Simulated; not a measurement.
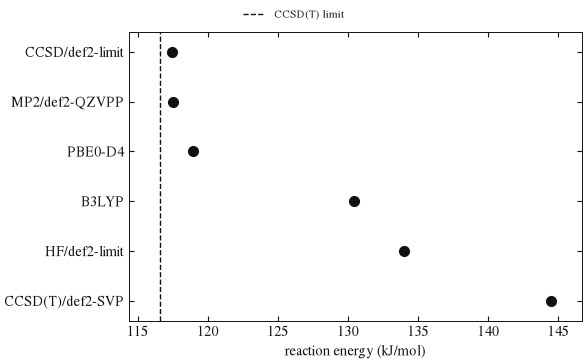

Electronic reaction energy of CH₅BOSe (CB(O)[SeH]) + CH₄ (C) → C₂H₇BSe (CB(C)[SeH]) + H₂O (O) (SMILES in brackets) at several levels (functionals in def2-TZVPP unless a basis is named), isolated molecules at PBE0-D4 triple-zeta geometries, minima by their frequencies, no zero-point or thermal terms. The line is frozen-core CCSD(T) at the basis limit (MP2 extrapolated from triple and quadruple zeta, plus CCSD(T) less MP2 in a smaller set). No dispersion term is added to B3LYP. The distance of MP2/def2-QZVPP and CCSD(T)/def2-SVP to the limit includes basis error. The limit lies 4.6 kJ/mol from CCSD(T)/def2-TZVPP, so the line itself is uncertain by a part of that.

Q: Which level comes closest to the line (CCSD(T) limit), and which misses most?

A: Closest CCSD/def2-limit (117.4 kJ/mol), against 116.6 kJ/mol; farthest CCSD(T)/def2-SVP (144.5 kJ/mol).

Q: Give the values.

A:
```csv
level,kJ/mol,less CCSD(T) limit
CCSD/def2-limit,117.4,0.8
MP2/def2-QZVPP,117.5,0.9
PBE0-D4,119.0,2.4
B3LYP,130.4,13.8
HF/def2-limit,134.0,17.4
CCSD(T)/def2-SVP,144.5,27.9
CCSD(T) limit,116.6,0.0
```

Known limits of this run: no scalar relativity up to krypton; outer-core shells are correlated without core-valence functions, which makes the correlated values less sure.
